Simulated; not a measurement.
**Geometry relaxation, with input and output: C2H4Cl2Ge**

C2H4Cl2Ge, computed with RKS CAM-B3LYP-D4/def2-SVP.

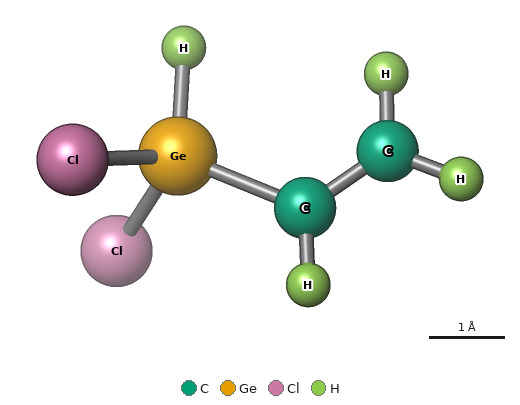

Fig. 1: The structure as given in the input (ball-and-stick view, seen at a tilt). Sticks mark near contacts. Bond lengths as drawn: Cl–Ge 2.18 Å, C–C 1.35 Å, C–Ge 1.93 Å, C–H 1.10 to 1.11 Å and Ge–H 1.55 Å.

**The input**
```yaml
crystal:
  periodic: [false, false, false]
  atoms:
    - { symbol: C, position_ang: [-1.214485, 1.014099, -0.136409] }
    - { symbol: C, position_ang: [-0.19682, 0.328421, -0.687392] }
    - { symbol: Ge, position_ang: [0.908647, -0.82857, 0.399834] }
    - { symbol: Cl, position_ang: [0.852774, -2.85499, -0.390477] }
    - { symbol: Cl, position_ang: [2.978151, -0.164804, 0.293835] }
    - { symbol: H, position_ang: [-1.857444, 1.681542, -0.735604] }
    - { symbol: H, position_ang: [-1.459146, 0.945425, 0.938999] }
    - { symbol: H, position_ang: [0.02978, 0.412867, -1.763974] }
    - { symbol: H, position_ang: [0.476354, -0.86446, 1.884687] }
basis:
  gaussian: { orbitals: def2-SVP }
hamiltonian:
  xc: { name: CAM-B3LYP }
  dispersion: d4
output:
  forces: true
relax:
  f_tol: 0.003
  max_steps: 120
```

Machine: 1 thread of Arm Neoverse V2, 112 GiB of memory available, shared host.

Launched with:
```bash
dft run input.yaml --threads 1 --pin off --max-ram 2560MiB --backend cpu --events-out ev --progress --plain --runs-dir out
```

**The program's output**
```
The last accepted step is kept in [file] (removed where the run ends without a failure and the disk answers)
Engine: dft, aarch64-unknown-linux-gnu
Functional definition: CAM-B3LYP
  parameter alpha = 0.19
  parameter beta = 0.46
  parameter omega = 0.33/bohr
  parameter ac = 0.81
  exchange = (1 - alpha - beta)*b88_x + beta*b88_x_sr(omega) + alpha*exact_x + beta*exact_x_lr(omega)
  correlation = (1 - ac)*vwn5_c + ac*lyp_c
1225 factors; integrals over basis functions are off by at most 3.7e-4 eV
361 factors; integrals over basis functions are off by at most 6.9e-7 eV
mean field evaluation 1: about -83687.0407 eV, gradient 3.8e1 eV
mean field evaluation 2: about -83687.4732 eV, gradient 3.8e1 eV
mean field evaluation 4: about -83690.4720 eV, gradient 1.1e0 eV
mean field evaluation 8: about -83690.4887 eV, gradient 3.4e-2 eV
mean field -83690.48871632 eV, -3075.5687328742 hartree, gradient 6.2e-5 eV, S^2 0.000000; 0 other end points of the search recorded, 0 dependent functions left out
the calculation of the forces begins
reference -83690.48883997 eV, -3075.5687374181 hartree; 41, 41 occupied and 75, 75 virtual orbitals, 1225 factors
relax step   1: F+E_penalty+E_count = -83690.71057930 eV  Δ(F+E_penalty+E_count) = +0.000e0 eV  max|allowed force component| = 3.531e-1 eV/Å  Δτ_max = 0.0000 Å  (26 SCF iters, accepted)
these checks for a lower state are left out or cut short: starts, cluster_reference, orbital_swaps, neighbouring_geometries, increment
1225 factors; integrals over basis functions are off by at most 3.5e-4 eV
361 factors; integrals over basis functions are off by at most 6.7e-7 eV
mean field evaluation 16: about -83690.4912 eV, gradient 2.0e0 eV
mean field -83690.51027883 eV, -3075.5695252817 hartree, gradient 8.2e-6 eV, S^2 0.000000; 0 other end points of the search recorded, 0 dependent functions left out
the calculation of the forces begins
reference -83690.51040137 eV, -3075.5695297851 hartree; 41, 41 occupied and 75, 75 virtual orbitals, 1225 factors
relax step   2: F+E_penalty+E_count = -83690.73372802 eV  Δ(F+E_penalty+E_count) = -2.315e-2 eV  max|allowed force component| = 7.865e-2 eV/Å  Δτ_max = 0.0272 Å  (32 SCF iters, accepted)
these checks for a lower state are left out or cut short: starts, cluster_reference, orbital_swaps, neighbouring_geometries, increment
1225 factors; integrals over basis functions are off by at most 3.5e-4 eV
361 factors; integrals over basis functions are off by at most 6.7e-7 eV
mean field -83690.51056822 eV, -3075.5695359167 hartree, gradient 1.0e-5 eV, S^2 0.000000; 0 other end points of the search recorded, 0 dependent functions left out
the calculation of the forces begins
reference -83690.51069066 eV, -3075.5695404162 hartree; 41, 41 occupied and 75, 75 virtual orbitals, 1225 factors
relax step   3: F+E_penalty+E_count = -83690.73418121 eV  Δ(F+E_penalty+E_count) = -4.532e-4 eV  max|allowed force component| = 5.266e-2 eV/Å  Δτ_max = 0.0119 Å  (27 SCF iters, accepted)
these checks for a lower state are left out or cut short: starts, cluster_reference, orbital_swaps, neighbouring_geometries, increment
1225 factors; integrals over basis functions are off by at most 3.5e-4 eV
361 factors; integrals over basis functions are off by at most 6.7e-7 eV
mean field evaluation 32: about -83690.5108 eV, gradient 7.2e-4 eV
mean field -83690.51082057 eV, -3075.5695451902 hartree, gradient 1.1e-5 eV, S^2 0.000000; 0 other end points of the search recorded, 0 dependent functions left out
the calculation of the forces begins
reference -83690.51094305 eV, -3075.5695496914 hartree; 41, 41 occupied and 75, 75 virtual orbitals, 1225 factors
relax step   4: F+E_penalty+E_count = -83690.73441605 eV  Δ(F+E_penalty+E_count) = -2.348e-4 eV  max|allowed force component| = 2.109e-2 eV/Å  Δτ_max = 0.0136 Å  (26 SCF iters, accepted)
these checks for a lower state are left out or cut short: starts, cluster_reference, orbital_swaps, neighbouring_geometries, increment
1225 factors; integrals over basis functions are off by at most 3.5e-4 eV
361 factors; integrals over basis functions are off by at most 6.7e-7 eV
mean field -83690.51091106 eV, -3075.5695485157 hartree, gradient 2.4e-5 eV, S^2 0.000000; 0 other end points of the search recorded, 0 dependent functions left out
the calculation of the forces begins
reference -83690.51103354 eV, -3075.5695530169 hartree; 41, 41 occupied and 75, 75 virtual orbitals, 1225 factors
relax step   5: F+E_penalty+E_count = -83690.73452276 eV  Δ(F+E_penalty+E_count) = -1.067e-4 eV  max|allowed force component| = 7.749e-3 eV/Å  Δτ_max = 0.0107 Å  (25 SCF iters, accepted)
these checks for a lower state are left out or cut short: starts, cluster_reference, orbital_swaps, neighbouring_geometries, increment
1225 factors; integrals over basis functions are off by at most 3.5e-4 eV
361 factors; integrals over basis functions are off by at most 6.7e-7 eV
mean field -83690.51094585 eV, -3075.5695497943 hartree, gradient 2.2e-5 eV, S^2 0.000000; 0 other end points of the search recorded, 0 dependent functions left out
the calculation of the forces begins
reference -83690.51106834 eV, -3075.5695542956 hartree; 41, 41 occupied and 75, 75 virtual orbitals, 1225 factors
relax step   6: F+E_penalty+E_count = -83690.73453851 eV  Δ(F+E_penalty+E_count) = -1.575e-5 eV  max|allowed force component| = 2.847e-3 eV/Å  Δτ_max = 0.0053 Å  (25 SCF iters, accepted)
these checks for a lower state are left out or cut short: starts, cluster_reference, orbital_swaps, neighbouring_geometries, increment
1225 factors; integrals over basis functions are off by at most 3.5e-4 eV
361 factors; integrals over basis functions are off by at most 6.7e-7 eV
mean field -83690.51094893 eV, -3075.5695499073 hartree, gradient 1.3e-5 eV, S^2 0.000000; 0 other end points of the search recorded, 0 dependent functions left out
the calculation of the forces begins
reference -83690.51107141 eV, -3075.5695544086 hartree; 41, 41 occupied and 75, 75 virtual orbitals, 1225 factors
relax step   7: F+E_penalty+E_count = -83690.73454277 eV  Δ(F+E_penalty+E_count) = -4.252e-6 eV  max|allowed force component| = 3.228e-3 eV/Å  Δτ_max = 0.0040 Å  (25 SCF iters, accepted)
these checks for a lower state are left out or cut short: starts, cluster_reference, orbital_swaps, neighbouring_geometries, increment
1225 factors; integrals over basis functions are off by at most 3.5e-4 eV
361 factors; integrals over basis functions are off by at most 6.7e-7 eV
mean field -83690.51095533 eV, -3075.5695501425 hartree, gradient 5.2e-5 eV, S^2 0.000000; 0 other end points of the search recorded, 0 dependent functions left out
the calculation of the forces begins
reference -83690.51107781 eV, -3075.5695546436 hartree; 41, 41 occupied and 75, 75 virtual orbitals, 1225 factors
relax step   8: F+E_penalty+E_count = -83690.73454376 eV  Δ(F+E_penalty+E_count) = -9.929e-7 eV  max|allowed force component| = 2.067e-3 eV/Å  Δτ_max = 0.0026 Å  (22 SCF iters, accepted)
1225 factors; integrals over basis functions are off by at most 3.5e-4 eV
361 factors; integrals over basis functions are off by at most 6.7e-7 eV
mean field evaluation 64: about -83690.5108 eV, gradient 2.7e-1 eV
```

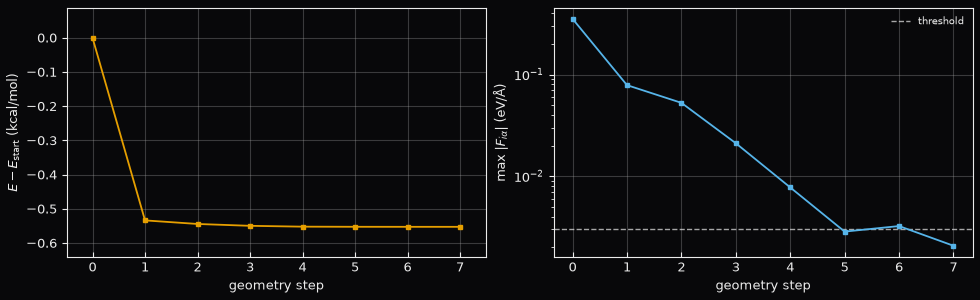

Fig. 2: Progress of the relaxation, step by step (the first geometry is step 0 here and step 1 in the log).

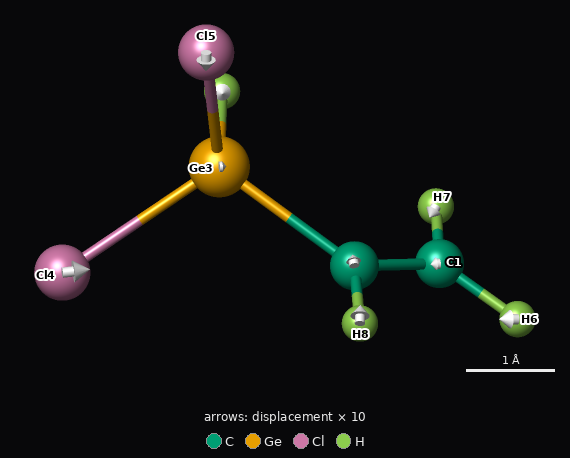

Fig. 3: The starting structure with the displacements as white arrows, magnified 10 times (ball-and-stick view, seen at a tilt). The two geometries are laid on each other by the best rigid fit. The largest move after the best rigid fit is that of Cl4, 0.032 Å. By element the largest moves are Cl 0.032 Å, H 0.025 Å, C 0.015 Å, Ge 0.008 Å. Distances before and after: Ge3–Cl4 2.176 → 2.155 Å, Ge3–H9 1.547 → 1.528 Å, C2–Ge3 1.935 → 1.919 Å, C1–C2 1.345 → 1.332 Å. After 7 geometry steps the energy has fallen by 0.55 kcal/mol. Largest force component: 0.35 eV/Å at the start, 0.0021 eV/Å at the end. (Atoms are counted from 1 in the order of the input.)

```
mean field -83690.51095533 eV, -3075.5695501425 hartree, gradient 5.2e-5 eV, S^2 0.000000; 1 other end points of the search recorded, 0 dependent functions left out
the calculation of the forces begins
reference -83690.51107781 eV, -3075.5695546436 hartree; 41, 41 occupied and 75, 75 virtual orbitals, 1225 factors
Total energy: -83690.73466624 eV, -3075.5777713669 hartree
Atom 0 at    -1.209066     1.004977    -0.138347 Å, force    -0.000865    -0.000857     0.000361 eV/Å
Atom 1 at    -0.193696     0.328387    -0.672888 Å, force     0.002067    -0.000818     0.000262 eV/Å
Atom 2 at     0.905063    -0.821047     0.400662 Å, force     0.000523    -0.000145     0.001356 eV/Å
Atom 3 at     0.840129    -2.825406    -0.387090 Å, force    -0.000884     0.000133    -0.000350 eV/Å
Atom 4 at     2.956943    -0.174053     0.285148 Å, force     0.000550     0.000843    -0.000653 eV/Å
Atom 5 at    -1.843182     1.663841    -0.740080 Å, force    -0.000072     0.000429     0.000479 eV/Å
Atom 6 at    -1.459783     0.936297     0.925760 Å, force     0.000419    -0.000038    -0.000302 eV/Å
Atom 7 at     0.033585     0.416584    -1.740007 Å, force    -0.000438     0.000358    -0.001525 eV/Å
Atom 8 at     0.487819    -0.860048     1.870341 Å, force    -0.001299     0.000096     0.000371 eV/Å
Dipole moment:    -0.472198     0.359773     0.067848 e Å
```

**Trajectory as extended XYZ (Å, eV, eV/Å), 8 frames, from step=1 to step=8**
```
9
Properties=species:S:1:pos:R:3:forces:R:3 step=1 energy=-83690.71058
C    -1.2145    1.0141   -0.1364    0.3390  -0.2280  -0.2051
C    -0.1968    0.3284   -0.6874   -0.3531   0.2236   0.2450
Ge    0.9086   -0.8286    0.3998    0.0496  -0.0273  -0.0110
Cl    0.8528   -2.8550   -0.3905    0.0169   0.3514   0.1326
Cl    2.9782   -0.1648    0.2938   -0.3496  -0.1253   0.0151
H    -1.8574    1.6815   -0.7356    0.1889  -0.1890   0.1538
H    -1.4591    0.9454    0.9390    0.0957   0.0019  -0.3239
H     0.0298    0.4129   -1.7640   -0.0866  -0.0072   0.3032
H     0.4764   -0.8645    1.8847    0.0992  -0.0001  -0.3097
9
Properties=species:S:1:pos:R:3:forces:R:3 step=2 energy=-83690.73373
C    -1.2076    1.0066   -0.1374    0.0261   0.0060  -0.0398
C    -0.1973    0.3265   -0.6811   -0.0226   0.0021   0.0698
Ge    0.9025   -0.8217    0.4002   -0.0052   0.0123  -0.0445
Cl    0.8516   -2.8282   -0.3857   -0.0096   0.0137   0.0045
Cl    2.9554   -0.1722    0.2923   -0.0209   0.0035   0.0027
H    -1.8436    1.6717   -0.7344    0.0356  -0.0522   0.0418
H    -1.4502    0.9384    0.9309    0.0173   0.0032  -0.0786
H     0.0265    0.4110   -1.7513   -0.0203   0.0017   0.0714
H     0.4805   -0.8626    1.8699   -0.0005   0.0097  -0.0272
9
Properties=species:S:1:pos:R:3:forces:R:3 step=3 energy=-83690.73418
C    -1.2026    1.0096   -0.1357   -0.0527  -0.0410  -0.0239
C    -0.1940    0.3277   -0.6758    0.0261  -0.0118   0.0096
Ge    0.9036   -0.8231    0.3980   -0.0027   0.0233   0.0000
Cl    0.8453   -2.8280   -0.3885   -0.0003   0.0052  -0.0020
Cl    2.9535   -0.1689    0.2918    0.0084  -0.0061  -0.0008
H    -1.8462    1.6602   -0.7365    0.0220   0.0250   0.0076
H    -1.4484    0.9408    0.9294    0.0073   0.0103   0.0072
H     0.0285    0.4108   -1.7441   -0.0103   0.0029  -0.0090
H     0.4780   -0.8596    1.8649    0.0022  -0.0078   0.0115
9
Properties=species:S:1:pos:R:3:forces:R:3 step=4 energy=-83690.73442
C    -1.2047    1.0078   -0.1373    0.0077   0.0033   0.0158
C    -0.1955    0.3253   -0.6759   -0.0211  -0.0097  -0.0114
Ge    0.9043   -0.8215    0.3993    0.0015  -0.0011  -0.0025
Cl    0.8499   -2.8241   -0.3934    0.0000  -0.0007  -0.0003
Cl    2.9550   -0.1679    0.2979   -0.0032   0.0000  -0.0013
H    -1.8418    1.6661   -0.7364   -0.0038  -0.0059  -0.0041
H    -1.4454    0.9458    0.9296   -0.0012   0.0069  -0.0023
H     0.0183    0.4022   -1.7467    0.0174   0.0066   0.0039
H     0.4777   -0.8641    1.8662    0.0026   0.0004   0.0022
9
Properties=species:S:1:pos:R:3:forces:R:3 step=5 energy=-83690.73452
C    -1.2064    1.0067   -0.1374   -0.0006   0.0039  -0.0047
C    -0.1955    0.3255   -0.6745    0.0013   0.0008  -0.0062
Ge    0.9040   -0.8219    0.4001    0.0018  -0.0011   0.0019
Cl    0.8462   -2.8250   -0.3912   -0.0005  -0.0010   0.0006
Cl    2.9546   -0.1694    0.2916    0.0000  -0.0001   0.0000
H    -1.8422    1.6647   -0.7383   -0.0008   0.0013  -0.0009
H    -1.4511    0.9436    0.9283   -0.0021  -0.0026   0.0040
H     0.0263    0.4085   -1.7435   -0.0010  -0.0013   0.0077
H     0.4819   -0.8633    1.8685    0.0019   0.0000  -0.0025
9
Properties=species:S:1:pos:R:3:forces:R:3 step=6 energy=-83690.73454
C    -1.2077    1.0062   -0.1379   -0.0002  -0.0005   0.0019
C    -0.1948    0.3267   -0.6736    0.0018  -0.0016   0.0015
Ge    0.9047   -0.8217    0.4004   -0.0028   0.0021   0.0006
Cl    0.8437   -2.8253   -0.3894   -0.0003  -0.0007  -0.0002
Cl    2.9556   -0.1712    0.2886    0.0007   0.0001  -0.0003
H    -1.8424    1.6646   -0.7394   -0.0008   0.0008  -0.0003
H    -1.4553    0.9406    0.9271    0.0000  -0.0004  -0.0012
H     0.0293    0.4118   -1.7417    0.0009   0.0001  -0.0010
H     0.4848   -0.8623    1.8694    0.0008   0.0001  -0.0011
9
Properties=species:S:1:pos:R:3:forces:R:3 step=7 energy=-83690.73454
C    -1.2085    1.0055   -0.1382   -0.0009  -0.0014   0.0011
C    -0.1941    0.3276   -0.6730    0.0024  -0.0010   0.0025
Ge    0.9050   -0.8214    0.4008   -0.0032   0.0021  -0.0007
Cl    0.8413   -2.8253   -0.3882    0.0002  -0.0006   0.0000
Cl    2.9563   -0.1725    0.2862    0.0006  -0.0003   0.0001
H    -1.8427    1.6642   -0.7400   -0.0004   0.0005   0.0005
H    -1.4582    0.9381    0.9263    0.0007   0.0000  -0.0015
H     0.0321    0.4145   -1.7405    0.0001   0.0004  -0.0020
H     0.4865   -0.8612    1.8701    0.0005   0.0001  -0.0001
9
Properties=species:S:1:pos:R:3:forces:R:3 step=8 energy=-83690.73454
C    -1.2091    1.0050   -0.1383   -0.0009  -0.0009   0.0004
C    -0.1937    0.3284   -0.6729    0.0021  -0.0008   0.0003
Ge    0.9051   -0.8210    0.4007    0.0005  -0.0001   0.0014
Cl    0.8401   -2.8254   -0.3871   -0.0009   0.0001  -0.0003
Cl    2.9569   -0.1741    0.2851    0.0006   0.0008  -0.0007
H    -1.8432    1.6638   -0.7401   -0.0001   0.0004   0.0005
H    -1.4598    0.9363    0.9258    0.0004   0.0000  -0.0003
H     0.0336    0.4166   -1.7400   -0.0004   0.0004  -0.0015
H     0.4878   -0.8600    1.8703   -0.0013   0.0001   0.0004
```

**Key numbers**

```csv
quantity,value
outcome,converged
total energy,−83690.7347 eV
mean-field energy,−83690.5111 eV
largest force (length of the vector) at the end,0.002 eV/Å
wall time,59 s
peak memory,0.37 GiB
```
